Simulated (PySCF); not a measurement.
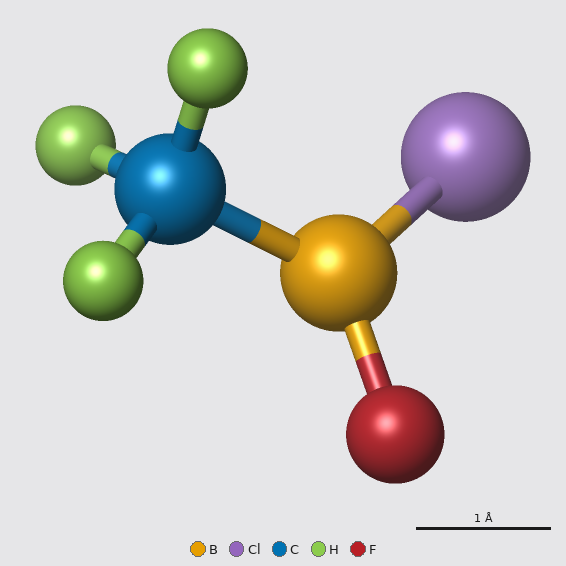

A ball-and-stick model of a molecule. Every bond is drawn as one stick, whatever its order.

Computed geometry: PBE0-D4/def2-TZVP optimisation. No frequency run is at hand to confirm it as a minimum.

Count the atoms of each element.

Answer. CH3BClF, 7 atoms: 1 carbon, 3 hydrogen, 1 boron, 1 chlorine and 1 fluorine.

Count the bonded pairs by element.

Answer. 3 C–H, 1 B–Cl, 1 B–F, 1 C–B. Sticks follow a distance rule.

Timing: the PBE0-D4/def2-TZVP run behind this (7 atoms in its input) took 2.5 min on 4 threads of Arm Neoverse V1. The host was shared with other jobs, which can slow a run.
